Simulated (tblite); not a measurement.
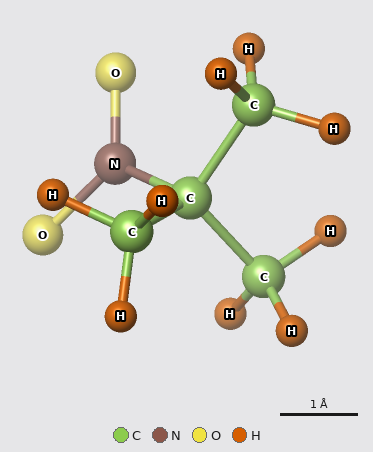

C4H9NO2, before the relaxation. Style: ball-and-stick. Shown at a tilt.

These are results of GFN2-xTB geometry optimisation, gas phase in tblite 0.8.0, not measurements.

```xyz
16

C    -0.8213   -0.6911   -1.0095
C    -0.0384    0.0664   -0.0190
C     1.1242    0.8590   -0.5712
C     0.5261   -0.9141    0.9844
N    -0.9782    0.9301    0.7011
O    -1.1329    0.8130    1.9391
O    -1.6985    1.8851   -0.0286
H    -0.5877   -1.7687   -1.0207
H    -1.8994   -0.6626   -0.6671
H    -0.7801   -0.2786   -2.0422
H     0.8697    1.9538   -0.6523
H     1.9109    0.8113    0.2189
H     1.5357    0.4439   -1.4759
H     1.5894   -1.1393    0.7371
H    -0.0480   -1.8583    0.8918
H     0.4209   -0.4410    2.0027
```

Question: Where does the relaxation end?

Answer: The energy falls by 162.6 kJ/mol in 66 geometry steps. The atom that moves furthest after the best rigid fit is H8 (0.91 Å). Largest moves by element: H 0.91 Å, O 0.26 Å, C 0.12 Å, N 0.05 Å. Near-neighbour distances that change, for instance: N5–O7 1.401 → 1.208 Å, C1–C2 1.472 → 1.527 Å, N5–O6 1.253 → 1.205 Å, C1–H9 1.132 → 1.088 Å. Among the angles between lasting bonds that change: C2–C3–H12 105.1° → 110.7°, H8–C1–H9 103.3° → 108.5°, C3–C2–N5 111.3° → 106.4°. Among other motions, groups turn about C1–C2 by about 40°, C2–C4 by about 40°, C2–C3 by about 35°.

Final geometry:

```xyz
16

C    -0.8165   -0.6460   -1.0837
C    -0.0301    0.0239    0.0412
C     1.1085    0.8742   -0.5185
C     0.4655   -0.9849    1.0636
N    -0.9803    0.9753    0.7069
O    -1.2204    0.8215    1.8781
O    -1.4495    1.8452    0.0123
H    -0.1588   -1.2881   -1.6630
H    -1.6246   -1.2525   -0.6799
H    -1.2407    0.1068   -1.7442
H     0.7129    1.6432   -1.1779
H     1.6621    1.3541    0.2858
H     1.7934    0.2480   -1.0835
H     1.1507   -1.6806    0.5870
H    -0.3641   -1.5465    1.4866
H     0.9841   -0.4846    1.8777
```

The end point in the same view:

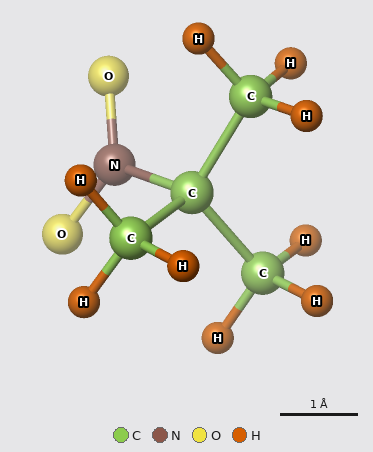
